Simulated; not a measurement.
# Atomic motion in the optical modes of K₃As

K₃As, cubic, space group Pm3̄m (No. 221); a = 6.432 Å. The arrows show how the atoms move in two of the vibrations at the zone centre; half a period later all arrows turn round. Modes computed with PBEsol by linear response (a plane-wave cutoff of 420 eV and 6 × 6 × 6 k-points), at the computed lattice constants.

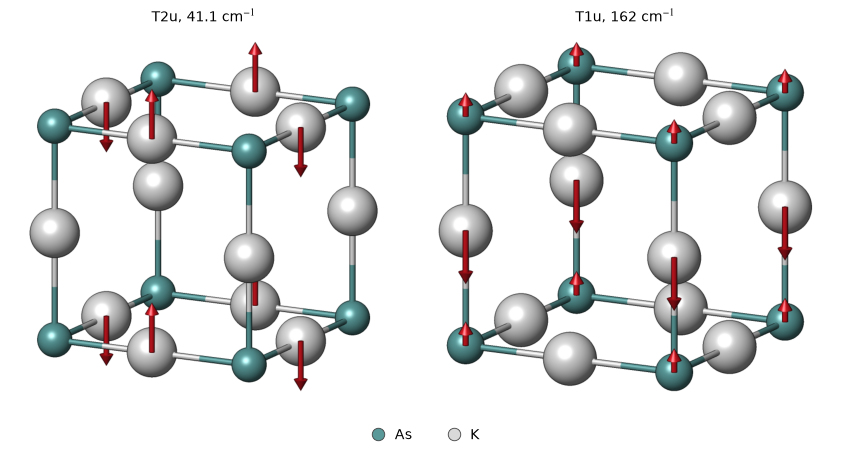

- The T2u mode at 41.1 cm⁻¹ is threefold, so the motion can also point elsewhere; in it the As atom stays at rest and the K atoms move.
- The T1u mode at 162 cm⁻¹ is threefold, so the motion can also point elsewhere; in it K has 72 % of the kinetic energy.

The structure was drawn up for calculations; no measured crystal of this kind stands behind it.

Measured cost: 15 s on 4 threads of AMD EPYC 9R45 (Zen 5), shared host (DFPT phonons, PBEsol, K3As, 4 atoms, k-mesh 6×6×6, cutoff 420 eV).
